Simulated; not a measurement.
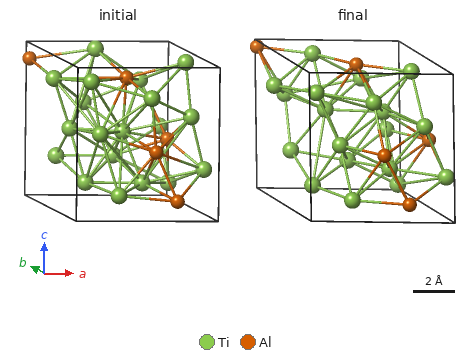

The structure of an amorphous cell of composition Ti₁₉Al₅ (coarse preliminary run) before (left) and after (right) a relaxation, at one scale.

Style: ball-and-stick. Shown: the cell of the calculation, reduced to other axes (origin shifted), slightly off an axis. Lengths and directions refer to the drawn axes.

Case: the last frame of the dynamics.

Computed with an electronic-structure code, DFT PBE, scalar-relativistic, plane waves, PAW.

Input
```yaml
crystal:
  lattice:
    - [7.766553, -0.128644, 0.232017]
    - [-0.128644, 7.669709, 0.030364]
    - [0.232017, 0.030364, 7.436665]
  atoms:
    - { symbol: Ti, position: [0.8681255701, 0.4055073376, 0.2807931154] }
    - { symbol: Ti, position: [0.4156220466, 0.1363202841, 0.3995091002] }
    - { symbol: Ti, position: [0.7753978805, 0.9097945467, 0.852907784] }
    - { symbol: Ti, position: [0.3839309695, 0.2806297684, 0.7428086383] }
    - { symbol: Ti, position: [0.1203364569, 0.7446493608, 0.2112551585] }
    - { symbol: Ti, position: [0.0894442927, 0.1498767719, 0.2788616946] }
    - { symbol: Ti, position: [0.5841591228, 0.2846041359, 0.055931221] }
    - { symbol: Ti, position: [0.2171074647, 0.4091029435, 0.0916683189] }
    - { symbol: Ti, position: [0.8944056176, 0.2742176202, 0.9286397612] }
    - { symbol: Ti, position: [0.8862439617, 0.7778543895, 0.4684227086] }
    - { symbol: Ti, position: [0.2306458923, 0.7645741393, 0.5657640286] }
    - { symbol: Ti, position: [0.5742099343, 0.8291444999, 0.5848720246] }
    - { symbol: Ti, position: [0.0939871305, 0.0077104885, 0.960063437] }
    - { symbol: Ti, position: [0.4499347084, 0.8116553331, 0.2532429387] }
    - { symbol: Ti, position: [0.75861744, 0.0258982236, 0.2114089792] }
    - { symbol: Ti, position: [0.0595150139, 0.4184220085, 0.5504477429] }
    - { symbol: Ti, position: [0.7255167375, 0.2194597235, 0.5568605058] }
    - { symbol: Ti, position: [0.3701180789, 0.6425519932, 0.8872892832] }
    - { symbol: Ti, position: [0.7354740648, 0.6495143902, 0.1090756256] }
    - { symbol: Al, position: [0.4879698132, 0.4748857274, 0.4491217845] }
    - { symbol: Al, position: [0.0224735092, 0.6264621164, 0.8586835686] }
    - { symbol: Al, position: [0.0330871941, 0.0710929962, 0.6215282512] }
    - { symbol: Al, position: [0.7188720354, 0.5291096246, 0.7406611006] }
    - { symbol: Al, position: [0.4475698306, 0.9820817466, 0.9448294117] }
  symmetry: { detect: false }
basis:
  ecutwfc: 420
kpoints:
  mp_grid: { grid: [2, 2, 2], shift: [0.5, 0.5, 0.5] }
hamiltonian:
  xc: pbe
scf:
  occupations: { method: gaussian, width: 0.1 }
  lower_state_search: "off"
output:
  forces: true
  stress: true
  eigenvalues: true
relax:
  adjacent_minimum: "off"
  f_tol: 0.04
  max_steps: 70
  cell: { stress_tol: 0.3 }
```

Run as
```bash
dft run input.yaml --threads 2 --pin off --max-ram 5120MiB --backend cpu --events-out ev --progress --plain --runs-dir out
```

> What changed between the two?

The run was cut off at its time limit before the program reported convergence, but its last step already meets the force threshold: the largest component is 0.028 eV/Å against 0.04 eV/Å. The pressure is within 0.11 GPa of its target. The energy falls by 297 meV per atom in 23 geometry steps. The largest force component goes from 1.3 to 0.028 eV/Å. Pressure: −4.11 GPa at the start and 0.11 GPa at the end. Ti13 moves most relative to the cell: 1.74 Å along [3 0 2]. Largest moves by element: Ti 1.74 Å, Al 1.42 Å. Cell: a 7.440 → 7.443 Å (0.0 %), b 7.671 → 7.405 Å (−3.5 %), c 7.771 → 7.445 Å (−4.2 %), α 91.9° → 85.4°, β 93.5° → 94.2°, γ 90.4° → 94.6°. Volume −8.1 %. Near-neighbour distances that change, for instance: Ti8–Ti13 3.364 → 5.430 Å, Ti2–Ti13 4.808 → 2.752 Å, Ti12–Ti13 4.767 → 2.773 Å, Ti13–Ti15 3.121 → 5.074 Å. New near contacts form, among them: Ti12–Ti13 (4.77 → 2.77 Å), Ti13–Ti16 (4.39 → 2.80 Å), Ti15–Al22 (3.84 → 2.80 Å), Ti2–Ti13 (4.81 → 2.75 Å). Near contacts open, among them: Ti13–Ti15 (3.12 → 5.07 Å), Ti3–Ti15 (2.82 → 3.90 Å), Ti6–Ti16 (2.90 → 4.21 Å), Ti8–Ti9 (3.01 → 4.63 Å).

Limits of the set-up: the k-point mesh may be coarse for a cell with partly filled bands; the periodic images lie only 7.4 Å apart, so the values are limited by the cell's size.

Cost: the PBE cell relaxation behind this (24 atoms in its input) was stopped at its time limit after 16 min of wall time on 2 threads of Intel Xeon at 2.5 GHz (Skylake/Cascade Lake), with a peak memory of 1 GiB. The host was shared, and the program was a development build.
